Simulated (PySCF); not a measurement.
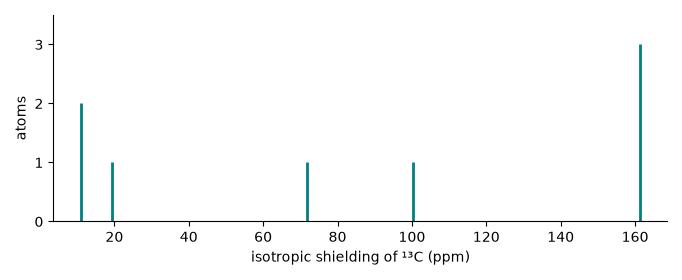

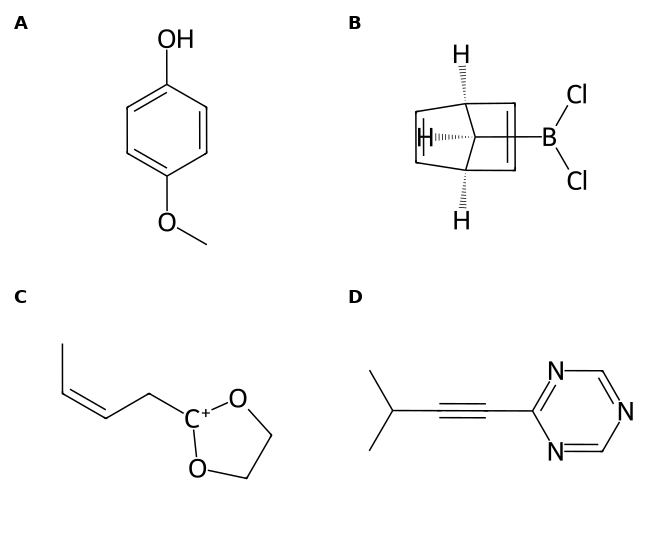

The sticks are computed shieldings of one of the molecules, for one fixed geometry (PBE0-D3(BJ)/def2-SVP) with near-equal lines merged to their mean. Low shielding means a high chemical shift. Method: GIAO PBE0/pcSseg-1 NMR shielding, non-relativistic, IEF-PCM chloroform (PySCF 2.14.0).

Question: Which molecule gives this pattern?

Answer: D, `CC(C)C#Cc1ncncn1`. Its 8 C atoms give lines at 11.0 (2 atoms), 19.3, 71.8, 100.3, 161.2 (3 atoms) ppm.

Cost: 4 timed runs behind this (PBE0/pcSseg-1 NMR shielding; inputs of 17 to 20 atoms) took 73 s to 1.9 min of wall time each, on one thread (processor not recorded).
